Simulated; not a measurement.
**Run report: BiSi$_{46}$C$_{48}$ (charge −1), geometry relaxation (part 1 of 3)**

- system: BiSi$_{46}$C$_{48}$ (defect cell, 95 atoms in the cell, total charge −1)
- method: DFT, PBEsol, PAW, plane waves

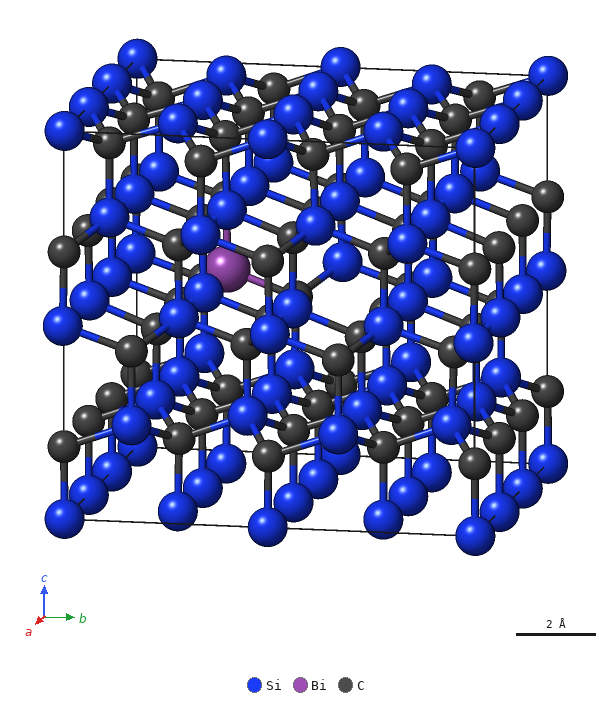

**Figure 1.** The starting structure (ball-and-stick view of the cell of the calculation, seen slightly off an axis). An atom can appear more than once, as a periodic image.

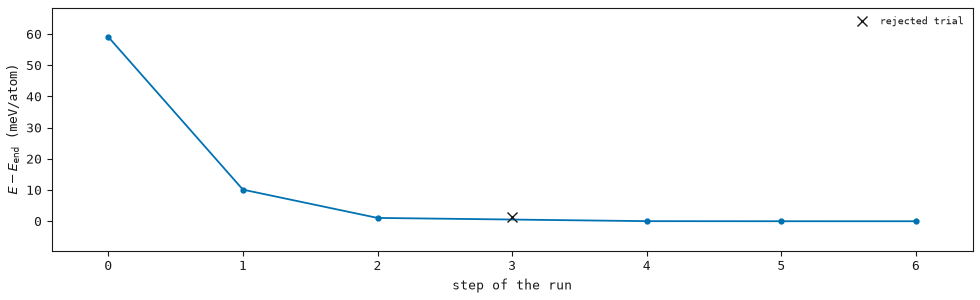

**Figure 2.** Progress of the relaxation, step by step (the first geometry is step 0 here and step 1 in the log).

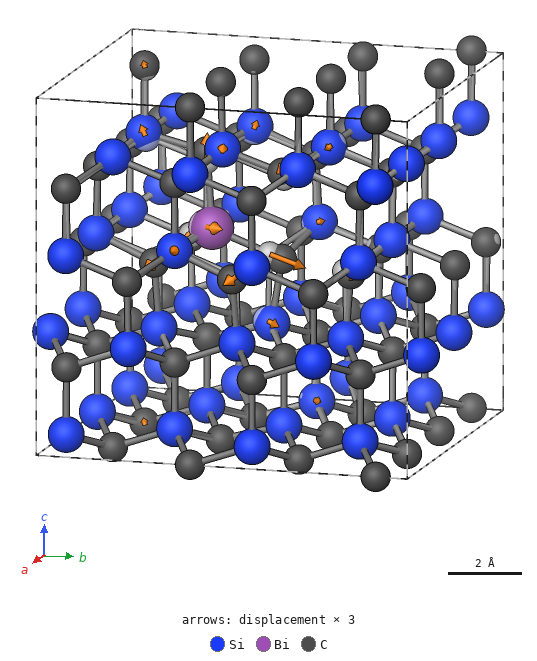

**Figure 3.** Start (faint) and end (solid) with the displacements as orange arrows, magnified 3 times (ball-and-stick view of the cell of the calculation (origin shifted), seen slightly off an axis). After 6 geometry steps the energy has fallen by 59.1 meV per atom. The largest force component goes from 9.1 to 0.025 eV/Å. The line search rejected the trial step at point 3 (counted from 0) and went back. The largest move is that of C74, 0.36 Å. By element the largest moves are C 0.36 Å, Bi 0.20 Å, Si 0.13 Å. The lattice vectors keep their values. Among the contacts that change: Bi47–C72 1.902 → 2.200 Å, Bi47–C62 1.863 → 2.145 Å, Bi47–C73 1.894 → 2.148 Å, Bi47–C74 1.919 → 2.110 Å. Among the angles that change: Si3–C74–Si13 109.2° → 119.7°, Si5–C73–Bi47 109.1° → 99.3°, Si26–C62–Bi47 109.0° → 99.6°. (Atoms are counted from 1 in the order of the input.)

The input that produced these results follows, with the program's output.

**The input**
```yaml
crystal:
  lattice:
    - [9.234204, 0.000000, 0.000000]
    - [0.000000, 10.662740, 0.000000]
    - [0.000000, 0.000000, 10.075947]
  atoms:
    - { symbol: Si, position: [0.001872, 0.997956, 0.498360] }
    - { symbol: Si, position: [0.332326, 0.999410, 0.500097] }
    - { symbol: Si, position: [0.000131, 0.501683, 0.498514] }
    - { symbol: Si, position: [0.665398, 0.003644, 0.501693] }
    - { symbol: Si, position: [0.496468, 0.251284, 0.500898] }
    - { symbol: Si, position: [0.168424, 0.750011, 0.499982] }
    - { symbol: Si, position: [0.832395, 0.250577, 0.497864] }
    - { symbol: Si, position: [0.662616, 0.496970, 0.502294] }
    - { symbol: Si, position: [0.497898, 0.749003, 0.500455] }
    - { symbol: Si, position: [0.831559, 0.748915, 0.498976] }
    - { symbol: Si, position: [0.999611, 0.164758, 0.248909] }
    - { symbol: Si, position: [0.335674, 0.163822, 0.250913] }
    - { symbol: Si, position: [0.165189, 0.413955, 0.249053] }
    - { symbol: Si, position: [0.003689, 0.668812, 0.248429] }
    - { symbol: Si, position: [0.667498, 0.164314, 0.253365] }
    - { symbol: Si, position: [0.496161, 0.417266, 0.247381] }
    - { symbol: Si, position: [0.330382, 0.668471, 0.249337] }
    - { symbol: Si, position: [0.163156, 0.916434, 0.249854] }
    - { symbol: Si, position: [0.834272, 0.418149, 0.254059] }
    - { symbol: Si, position: [0.664987, 0.666763, 0.247913] }
    - { symbol: Si, position: [0.500268, 0.916353, 0.250720] }
    - { symbol: Si, position: [0.833130, 0.914028, 0.251883] }
    - { symbol: Si, position: [0.167711, 0.084473, 0.744398] }
    - { symbol: Si, position: [0.999536, 0.332845, 0.747263] }
    - { symbol: Si, position: [0.499921, 0.083329, 0.748857] }
    - { symbol: Si, position: [0.333220, 0.333751, 0.749190] }
    - { symbol: Si, position: [0.169782, 0.586663, 0.752169] }
    - { symbol: Si, position: [0.002449, 0.836911, 0.747033] }
    - { symbol: Si, position: [0.832625, 0.081475, 0.749762] }
    - { symbol: Si, position: [0.663874, 0.337593, 0.749387] }
    - { symbol: Si, position: [0.499851, 0.583573, 0.752053] }
    - { symbol: Si, position: [0.335080, 0.833852, 0.752675] }
    - { symbol: Si, position: [0.831996, 0.583197, 0.750698] }
    - { symbol: Si, position: [0.666538, 0.834329, 0.748261] }
    - { symbol: Si, position: [0.998286, 0.001788, 0.000369] }
    - { symbol: Si, position: [0.333630, 0.999322, 0.998730] }
    - { symbol: Si, position: [0.166528, 0.247879, 0.999133] }
    - { symbol: Si, position: [0.003372, 0.497171, 0.001884] }
    - { symbol: Si, position: [0.664516, 0.001473, 0.999997] }
    - { symbol: Si, position: [0.498336, 0.249529, 0.997844] }
    - { symbol: Si, position: [0.329726, 0.500779, 0.000074] }
    - { symbol: Si, position: [0.168564, 0.748488, 0.998679] }
    - { symbol: Si, position: [0.833709, 0.248204, 0.000146] }
    - { symbol: Si, position: [0.665117, 0.499868, 0.002786] }
    - { symbol: Si, position: [0.501252, 0.750270, 0.999166] }
    - { symbol: Si, position: [0.833017, 0.748425, 0.000601] }
    - { symbol: Bi, position: [0.167534, 0.249642, 0.501073] }
    - { symbol: C, position: [0.995858, 0.999822, 0.186049] }
    - { symbol: C, position: [0.334906, 0.998774, 0.186894] }
    - { symbol: C, position: [0.164029, 0.249460, 0.186199] }
    - { symbol: C, position: [0.000901, 0.498422, 0.184485] }
    - { symbol: C, position: [0.665909, 0.001414, 0.190190] }
    - { symbol: C, position: [0.499485, 0.247670, 0.187236] }
    - { symbol: C, position: [0.332554, 0.501301, 0.189114] }
    - { symbol: C, position: [0.169483, 0.749890, 0.189470] }
    - { symbol: C, position: [0.830406, 0.250889, 0.186981] }
    - { symbol: C, position: [0.666795, 0.500813, 0.188848] }
    - { symbol: C, position: [0.495723, 0.749427, 0.188164] }
    - { symbol: C, position: [0.834813, 0.749083, 0.187099] }
    - { symbol: C, position: [0.000737, 0.000994, 0.688888] }
    - { symbol: C, position: [0.332258, 0.998573, 0.689337] }
    - { symbol: C, position: [0.165733, 0.248696, 0.685917] }
    - { symbol: C, position: [0.002164, 0.496970, 0.687393] }
    - { symbol: C, position: [0.669120, 0.000784, 0.682414] }
    - { symbol: C, position: [0.497709, 0.248268, 0.688052] }
    - { symbol: C, position: [0.330760, 0.499761, 0.686625] }
    - { symbol: C, position: [0.171393, 0.754293, 0.688604] }
    - { symbol: C, position: [0.834461, 0.249942, 0.687089] }
    - { symbol: C, position: [0.668123, 0.499966, 0.685829] }
    - { symbol: C, position: [0.495433, 0.750108, 0.686602] }
    - { symbol: C, position: [0.833568, 0.751242, 0.687016] }
    - { symbol: C, position: [0.999282, 0.164642, 0.439763] }
    - { symbol: C, position: [0.336442, 0.166703, 0.440641] }
    - { symbol: C, position: [0.168325, 0.419096, 0.436799] }
    - { symbol: C, position: [0.998558, 0.667912, 0.439490] }
    - { symbol: C, position: [0.667256, 0.168405, 0.435450] }
    - { symbol: C, position: [0.503540, 0.417338, 0.439500] }
    - { symbol: C, position: [0.334880, 0.665218, 0.437512] }
    - { symbol: C, position: [0.168974, 0.918126, 0.437153] }
    - { symbol: C, position: [0.834982, 0.416207, 0.438210] }
    - { symbol: C, position: [0.664560, 0.664539, 0.436927] }
    - { symbol: C, position: [0.500437, 0.914646, 0.437316] }
    - { symbol: C, position: [0.833349, 0.921197, 0.440404] }
    - { symbol: C, position: [0.167950, 0.083586, 0.934978] }
    - { symbol: C, position: [0.003566, 0.334939, 0.938161] }
    - { symbol: C, position: [0.499360, 0.081698, 0.941687] }
    - { symbol: C, position: [0.337267, 0.332067, 0.938609] }
    - { symbol: C, position: [0.167310, 0.583563, 0.937138] }
    - { symbol: C, position: [0.997724, 0.834739, 0.938924] }
    - { symbol: C, position: [0.832492, 0.081323, 0.942290] }
    - { symbol: C, position: [0.662249, 0.333231, 0.938299] }
    - { symbol: C, position: [0.500204, 0.582792, 0.935090] }
    - { symbol: C, position: [0.331850, 0.835207, 0.941228] }
    - { symbol: C, position: [0.833629, 0.577461, 0.934591] }
    - { symbol: C, position: [0.666082, 0.836100, 0.938394] }
  symmetry: { detect: false }
kpoints:
  mp_grid: { grid: [1, 1, 1], shift: [0.25, 0.25, 0.25] }
hamiltonian:
  xc: pbesol
total_charge: -1
scf:
  occupations: { method: fermi_dirac, width: 0.01 }
relax:
  f_tol: 0.03
  max_steps: 80
  escape_saddle: false
  adjacent_minimum: "off"
output:
  forces: true
  eigenvalues: true
  populations: true
  charged_corrections: { epsilon: 9.7 }
  write_density: true
  write_potential: true
  elf: true
  volumetric_format: npy
```

Run as:
```bash
dft run in.yaml --threads 4 --pin off --max-ram 42750MiB --runs-dir r --events-out ev --progress --plain --backend cuda --devices 0, --max-vram 37GiB
```

**What the program printed**
```
Pseudopotentials: kind: paw
Functional definition: PBEsol
  exchange = pbesol_x
  correlation = pbesol_c
Crystal: 95 atoms, lattice volume = 992.097 Å³
Basis set: ecut = 420 eV, 19405 PW (Γ), exchange–correlation on 128×144×144 points (8 copies of the dense FFT grid, shifted against one another)
Bands: 291, of which v1, the nominal top of the filled ones, is band 196 counted from 1 (195 counted from 0)
Symmetry: 1 space group operations
k-points: 1
Non-local potential: Si, projectors of the file, l = 0: 2, l = 1: 2, l = 2: 2
Non-local potential: Bi, projectors of the file, l = 0: 2, l = 1: 2, l = 2: 2, l = 3: 2
Non-local potential: C, projectors of the file, l = 0: 2, l = 1: 2, l = 2: 1
PAW form: soft (Blöchl's): semilocal exchange-correlation on the pseudo side does not see the compensation charge
PAW frozen core: Si, regenerated for the run's functional, and the local potential with it (the file was generated under x = pbe(κ = 0.804, μ = 0.2195149727645171), c = pbe(β = 0.06672455060314922))
PAW frozen core: Bi, regenerated for the run's functional, and the local potential with it (the file was generated under x = pbe(κ = 0.804, μ = 0.2195149727645171), c = pbe(β = 0.06672455060314922))
PAW frozen core: C, regenerated for the run's functional, and the local potential with it (the file was generated under x = pbe(κ = 0.804, μ = 0.2195149727645171), c = pbe(β = 0.06672455060314922))
PAW one-centre angular grid: Si, 110 points (default); XC on 64 Gauss nodes
PAW one-centre angular grid: Bi, 590 points (default); XC on 64 Gauss nodes
PAW one-centre angular grid: C, 110 points (default); XC on 64 Gauss nodes
Initial density: superposition of atomic densities (neutral atoms scaled as one to the charged cell's electrons: chi_scale 0, normalization atom), corrected by the library's trained network
Initial wavefunctions: pseudopotential atomic-orbital guess
Functional: x = pbesol(κ = 0.804, μ = 0.12345679012345678), c = pbesol(β = 0.046)
SCF iter   1: F=—  HF=-52668.807229 eV  |F-HF|=—  |Δ(HF+E_count)|=         —  Δρ=1.24e-2  dr2=2.44e0  ethr=1.77e-3  ⟨swp⟩=6.0  Hψ=1341  notcnv=0  defer=79
preconditioner: auto → Resta (q_TF=auto, 2.337 Å⁻¹)  ε∞=4.9  [insulator: Δε(μ)=0.154 eV  Ē_g=11.721 eV  σ=0.010 eV  W_gap=1.00  n_scr=218 (ndim 8)  ℏωp=23.0 eV  f_vac=0.000  D(μ)=0.18/eV (n_scr^D=0)  ε∞_Penn≈4.9]
SCF iter   2: F=—  HF=-52668.442316 eV  |F-HF|=—  |Δ(HF+E_count)|=   3.65e-1  Δρ=1.28e-2  dr2=3.48e0  ethr=6.23e-4  ⟨swp⟩=1.0  Hψ=335  notcnv=0  defer=89
SCF iter   3: F=—  HF=-52668.384234 eV  |F-HF|=—  |Δ(HF+E_count)|=   5.81e-2  Δρ=6.08e-3  dr2=6.21e-1  ethr=6.23e-4  ⟨swp⟩=2.0  Hψ=204  notcnv=0  defer=89
SCF iter   4: F=—  HF=-52668.336698 eV  |F-HF|=—  |Δ(HF+E_count)|=   4.75e-2  Δρ=4.18e-3  dr2=3.41e-1  ethr=1.58e-4  ⟨swp⟩=1.0  Hψ=202  notcnv=0  defer=89
SCF iter   5: F=—  HF=-52668.317471 eV  |F-HF|=—  |Δ(HF+E_count)|=   1.92e-2  Δρ=1.80e-3  dr2=6.15e-2  ethr=8.71e-5  ⟨swp⟩=1.0  Hψ=202  notcnv=0  defer=89
SCF iter   6: F=—  HF=-52668.315732 eV  |F-HF|=—  |Δ(HF+E_count)|=   1.74e-3  Δρ=1.81e-3  dr2=7.50e-2  ethr=1.57e-5  ⟨swp⟩=2.0  Hψ=303  notcnv=0  defer=89
SCF iter   7: F=—  HF=-52668.313787 eV  |F-HF|=—  |Δ(HF+E_count)|=   1.94e-3  Δρ=7.90e-4  dr2=1.46e-2  ethr=1.57e-5  ⟨swp⟩=1.0  Hψ=202  notcnv=0  defer=89
SCF iter   8: F=—  HF=-52668.320434 eV  |F-HF|=—  |Δ(HF+E_count)|=   6.65e-3  Δρ=1.77e-4  dr2=7.79e-4  ethr=3.72e-6  ⟨swp⟩=1.0  Hψ=291  notcnv=0  defer=89
SCF iter   9: F=—  HF=-52668.320426 eV  |F-HF|=—  |Δ(HF+E_count)|=   8.13e-6  Δρ=1.13e-4  dr2=3.06e-4  ethr=1.99e-7  ⟨swp⟩=2.0  Hψ=203  notcnv=0  defer=89
SCF iter  10: F=-52668.320412 eV  HF=-52668.320420 eV  |F-HF|=8.69e-6  |Δ(HF+E_count)|=   5.23e-6  Δρ=1.87e-5  dr2=9.58e-6  ethr=5.74e-9  ⟨swp⟩=23.0  Hψ=3809  notcnv=0
SCF 1 converged in 10 iterations: F = -52668.320412 eV  dr2 = 9.58e-6
  greatest PAW one-centre occupation: 0.990 electrons in one spin orbital (limit 2), on the Bi atom at site 46 (counted from 0), in its partial waves of l = 2
relax step   1: F+E_penalty+E_count = -52668.32041161 eV  Δ(F+E_penalty+E_count) = +0.000e0 eV  max|allowed force component| = 9.059e0 eV/Å  Δτ_max = 0.0000 Å  (10 SCF iters, dr2 threshold 2.25e-5 eV, accepted)
Initial density: handed on by an earlier stage of this run
Initial wavefunctions: those handed on with the density
iter 1 solved again at ethr=7.41e-4 eV; its pass at ethr=3.10e-3 eV (dr2=2.91e0 eV) is discarded
SCF iter   1: F=—  HF=-52673.546370 eV  |F-HF|=—  |Δ(HF+E_count)|=         —  Δρ=1.38e-2  dr2=2.79e0  ethr=7.41e-4  ⟨swp⟩=1.0  Hψ=1020  notcnv=0  defer=88
preconditioner: auto → Resta (q_TF=auto, 2.337 Å⁻¹)  ε∞=4.8  [insulator: Δε(μ)=0.233 eV  Ē_g=11.780 eV  σ=0.010 eV  W_gap=1.00  n_scr=218 (ndim 8)  ℏωp=23.0 eV  f_vac=0.000  D(μ)=0.00/eV (n_scr^D=0)  ε∞_Penn≈4.8]
SCF iter   2: F=—  HF=-52673.088252 eV  |F-HF|=—  |Δ(HF+E_count)|=   4.58e-1  Δρ=8.88e-3  dr2=1.28e0  ethr=7.11e-4  ⟨swp⟩=3.0  Hψ=359  notcnv=0  defer=88
SCF iter   3: F=—  HF=-52673.005151 eV  |F-HF|=—  |Δ(HF+E_count)|=   8.31e-2  Δρ=5.82e-3  dr2=5.91e-1  ethr=3.28e-4  ⟨swp⟩=2.0  Hψ=205  notcnv=0  defer=88
SCF iter   4: F=—  HF=-52672.968355 eV  |F-HF|=—  |Δ(HF+E_count)|=   3.68e-2  Δρ=1.62e-3  dr2=3.76e-2  ethr=1.51e-4  ⟨swp⟩=2.0  Hψ=209  notcnv=0  defer=88
SCF iter   5: F=—  HF=-52672.971496 eV  |F-HF|=—  |Δ(HF+E_count)|=   3.14e-3  Δρ=8.05e-4  dr2=1.37e-2  ethr=9.58e-6  ⟨swp⟩=2.0  Hψ=300  notcnv=0  defer=88
SCF iter   6: F=—  HF=-52672.970906 eV  |F-HF|=—  |Δ(HF+E_count)|=   5.90e-4  Δρ=2.40e-4  dr2=6.40e-4  ethr=3.49e-6  ⟨swp⟩=2.0  Hψ=204  notcnv=0  defer=88
SCF iter   7: F=-52672.970784 eV  HF=-52672.970817 eV  |F-HF|=3.33e-5  |Δ(HF+E_count)|=   8.91e-5  Δρ=5.03e-5  dr2=4.57e-5  ethr=2.55e-8  ⟨swp⟩=21.0  Hψ=3699  notcnv=0
relax step   2: F+E_penalty+E_count = -52672.97078363 eV  Δ(F+E_penalty+E_count) = -4.650e0 eV  max|allowed force component| = 1.870e0 eV/Å  Δτ_max = 0.1946 Å  (7 SCF iters, dr2 threshold 1.00e-4 eV, accepted)
preconditioner: auto → Resta (q_TF=auto, 2.337 Å⁻¹)  ε∞=4.8  [insulator: Δε(μ)=0.263 eV  Ē_g=11.781 eV  σ=0.010 eV  W_gap=1.00  n_scr=218 (ndim 8)  ℏωp=23.0 eV  f_vac=0.000  D(μ)=0.00/eV (n_scr^D=0)  ε∞_Penn≈4.8]
relax step   3: F+E_penalty+E_count = -52673.83232074 eV  Δ(F+E_penalty+E_count) = -8.615e-1 eV  max|allowed force component| = 7.736e-1 eV/Å  Δτ_max = 0.2000 Å  (6 SCF iters, dr2 threshold 1.00e-4 eV, accepted)
preconditioner: auto → Resta (q_TF=auto, 2.337 Å⁻¹)  ε∞=4.8  [insulator: Δε(μ)=0.126 eV  Ē_g=11.780 eV  σ=0.010 eV  W_gap=1.00  n_scr=218 (ndim 8)  ℏωp=23.0 eV  f_vac=0.000  D(μ)=0.72/eV (n_scr^D=0)  ε∞_Penn≈4.8]
relax step   4: F+E_penalty+E_count = -52673.80153896 eV  Δ(F+E_penalty+E_count) = +3.078e-2 eV  max|allowed force component| = 4.468e-1 eV/Å  Δτ_max = 0.1450 Å  (7 SCF iters, dr2 threshold 3.74e-5 eV, rejected (line search))
preconditioner: auto → Resta (q_TF=auto, 2.337 Å⁻¹)  ε∞=4.8  [insulator: Δε(μ)=0.186 eV  Ē_g=11.782 eV  σ=0.010 eV  W_gap=1.00  n_scr=218 (ndim 8)  ℏωp=23.0 eV  f_vac=0.000  D(μ)=0.04/eV (n_scr^D=0)  ε∞_Penn≈4.8]
SCF iter   9: F=-52673.930843 eV  HF=-52673.930843 eV  |F-HF|=5.54e-9  |Δ(HF+E_count)|=   4.98e-9  Δρ=5.80e-7  dr2=6.74e-9  ethr=2.55e-11  ⟨swp⟩=19.0  Hψ=2500  notcnv=0
SCF 5 converged in 9 iterations: F = -52673.930843 eV  dr2 = 6.74e-9
  greatest PAW one-centre occupation: 0.989 electrons in one spin orbital (limit 2), on the Bi atom at site 46 (counted from 0), in its partial waves of l = 2
relax step   5: F+E_penalty+E_count = -52673.93084336 eV  Δ(F+E_penalty+E_count) = -9.852e-2 eV  max|allowed force component| = 1.323e-1 eV/Å  Δτ_max = 0.0695 Å  (9 SCF iters, accepted)
SCF iter   1: F=—  HF=-52673.933115 eV  |F-HF|=—  |Δ(HF+E_count)|=         —  Δρ=8.97e-4  dr2=1.54e-2  ethr=8.49e-6  ⟨swp⟩=3.0  Hψ=554  notcnv=0  defer=88
preconditioner: auto → Resta (q_TF=auto, 2.337 Å⁻¹)  ε∞=4.8  [insulator: Δε(μ)=0.172 eV  Ē_g=11.773 eV  σ=0.010 eV  W_gap=1.00  n_scr=218 (ndim 8)  ℏωp=23.0 eV  f_vac=0.000  D(μ)=0.07/eV (n_scr^D=0)  ε∞_Penn≈4.8]
SCF iter   2: F=—  HF=-52673.931959 eV  |F-HF|=—  |Δ(HF+E_count)|=   1.16e-3  Δρ=3.64e-4  dr2=1.14e-3  ethr=3.93e-6  ⟨swp⟩=1.0  Hψ=335  notcnv=0  defer=88
SCF iter   3: F=—  HF=-52673.930508 eV  |F-HF|=—  |Δ(HF+E_count)|=   1.45e-3  Δρ=1.86e-4  dr2=6.41e-4  ethr=2.91e-7  ⟨swp⟩=2.0  Hψ=349  notcnv=0  defer=88
SCF iter   4: F=—  HF=-52673.933022 eV  |F-HF|=—  |Δ(HF+E_count)|=   2.51e-3  Δρ=4.32e-5  dr2=3.32e-5  ethr=1.64e-7  ⟨swp⟩=2.0  Hψ=346  notcnv=0  defer=88
SCF iter   5: F=—  HF=-52673.933019 eV  |F-HF|=—  |Δ(HF+E_count)|=   2.59e-6  Δρ=1.87e-5  dr2=9.51e-6  ethr=8.48e-9  ⟨swp⟩=2.0  Hψ=349  notcnv=0  defer=88
SCF iter   6: F=-52673.933018 eV  HF=-52673.933019 eV  |F-HF|=7.71e-7  |Δ(HF+E_count)|=   4.24e-7  Δρ=6.03e-6  dr2=8.70e-7  ethr=2.79e-10  ⟨swp⟩=18.0  Hψ=2913  notcnv=0
SCF 6 converged in 6 iterations: F = -52673.933018 eV  dr2 = 8.70e-7
relax step   6: F+E_penalty+E_count = -52673.93301807 eV  Δ(F+E_penalty+E_count) = -2.175e-3 eV  max|allowed force component| = 3.173e-2 eV/Å  Δτ_max = 0.0167 Å  (6 SCF iters, dr2 threshold 1.09e-6 eV, accepted)
SCF iter   1: F=—  HF=-52673.932436 eV  |F-HF|=—  |Δ(HF+E_count)|=         —  Δρ=5.19e-4  dr2=5.96e-3  ethr=7.63e-6  ⟨swp⟩=4.0  Hψ=547  notcnv=0  defer=88
SCF iter   2: F=—  HF=-52673.932083 eV  |F-HF|=—  |Δ(HF+E_count)|=   3.53e-4  Δρ=1.96e-4  dr2=3.14e-4  ethr=1.52e-6  ⟨swp⟩=1.0  Hψ=335  notcnv=0  defer=88
SCF iter   3: F=—  HF=-52673.932022 eV  |F-HF|=—  |Δ(HF+E_count)|=   6.16e-5  Δρ=1.02e-4  dr2=2.10e-4  ethr=8.02e-8  ⟨swp⟩=2.0  Hψ=349  notcnv=0  defer=88
SCF iter   4: F=—  HF=-52673.932003 eV  |F-HF|=—  |Δ(HF+E_count)|=   1.84e-5  Δρ=2.83e-5  dr2=1.37e-5  ethr=5.36e-8  ⟨swp⟩=2.0  Hψ=349  notcnv=0  defer=88
SCF iter   5: F=—  HF=-52673.933374 eV  |F-HF|=—  |Δ(HF+E_count)|=   1.37e-3  Δρ=1.02e-5  dr2=2.64e-6  ethr=3.50e-9  ⟨swp⟩=2.0  Hψ=350  notcnv=0  defer=88
SCF iter   6: F=—  HF=-52673.933374 eV  |F-HF|=—  |Δ(HF+E_count)|=   1.31e-7  Δρ=2.74e-6  dr2=1.45e-7  ethr=6.74e-10  ⟨swp⟩=2.0  Hψ=205  notcnv=0  defer=88
SCF iter   7: F=-52673.933374 eV  HF=-52673.933374 eV  |F-HF|=3.50e-9  |Δ(HF+E_count)|=   1.13e-8  Δρ=5.48e-7  dr2=4.69e-9  ethr=2.55e-11  ⟨swp⟩=15.0  Hψ=2201  notcnv=0
SCF 7 converged in 7 iterations: F = -52673.933374 eV  dr2 = 4.69e-9
```

Time and hardware: the PBEsol relaxation behind this (95 atoms in its input) took 12 s (wall time) on one NVIDIA H100 GPU, with 4 threads of AMD EPYC 7R13. The host was shared, so the time is rough. The program was a development build.
